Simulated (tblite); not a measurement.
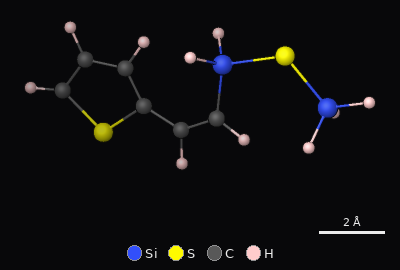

Starting structure of C6H10S2Si2. Style: ball-and-stick. Shown at a tilt.

These are results of GFN2-xTB geometry optimisation, gas phase in tblite, not measurements.

```xyz
20

Si   -4.4176    0.0454   -0.4859
S    -3.1700    1.3308    0.6739
Si   -1.0818    0.8778    0.4893
C    -0.8056   -0.3562   -0.8238
C     0.4072   -0.8167   -1.0606
C     1.6172   -0.4665   -0.4507
C     2.1704    0.2996    0.4841
C     3.5016    0.2793    0.7335
C     4.3066   -0.5447    0.0071
S     3.0155   -1.2799   -1.0453
H    -5.8435    0.4615   -0.4292
H    -4.0150    0.1104   -1.8924
H    -4.2667   -1.3497   -0.0503
H    -0.6566    0.3168    1.7795
H    -0.3543    2.1232    0.1575
H    -1.6813   -0.7128   -1.3572
H     0.4296   -1.5671   -1.8843
H     1.5162    0.9828    1.1065
H     3.9490    0.9287    1.5317
H     5.3741   -0.6523    0.1037
```

Where does the relaxation end?

The energy falls by 30.1 kcal/mol in 206 geometry steps. The atom that moves furthest after the best rigid fit is H13 (1.48 Å). Largest moves by element: H 1.48 Å, S 1.02 Å, C 0.46 Å, Si 0.39 Å. Among the contacts that change: C9–S10 1.821 → 1.712 Å, C7–H18 1.132 → 1.072 Å, C7–C8 1.355 → 1.406 Å, Si3–C4 1.823 → 1.872 Å. Bond angles that change, for instance: S10–C9–H20 135.6° → 119.6°, C8–C9–S10 97.7° → 112.0°, C5–C6–C7 144.1° → 132.3°. Among other motions, torsion angles change about S2–Si3 by about 60°. Cost: 2.7 s on 1 thread of Arm Neoverse V1 (shared host).

Final geometry:

```xyz
20

Si   -4.3921   -0.0754   -0.1138
S    -3.1732    1.6714   -0.2867
Si   -1.1844    0.9908    0.2061
C    -0.6061   -0.1347   -1.1740
C     0.6207   -0.6224   -1.4067
C     1.8112   -0.4481   -0.6271
C     2.0362    0.1259    0.5985
C     3.3846    0.0802    0.9958
C     4.1860   -0.5280    0.0798
S     3.3048   -1.0624   -1.2873
H    -5.7316    0.4190   -0.3728
H    -3.9626   -1.0607   -1.1006
H    -4.2399   -0.6166    1.2315
H    -1.2719    0.2965    1.4935
H    -0.4536    2.2481    0.3013
H    -1.3617   -0.3910   -1.9083
H     0.7796   -1.2266   -2.2944
H     1.2604    0.5559    1.2010
H     3.7449    0.4843    1.9251
H     5.2437   -0.6957    0.1262
```

The end point in the same view:

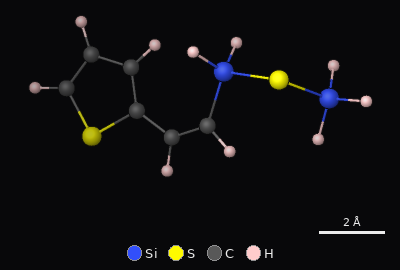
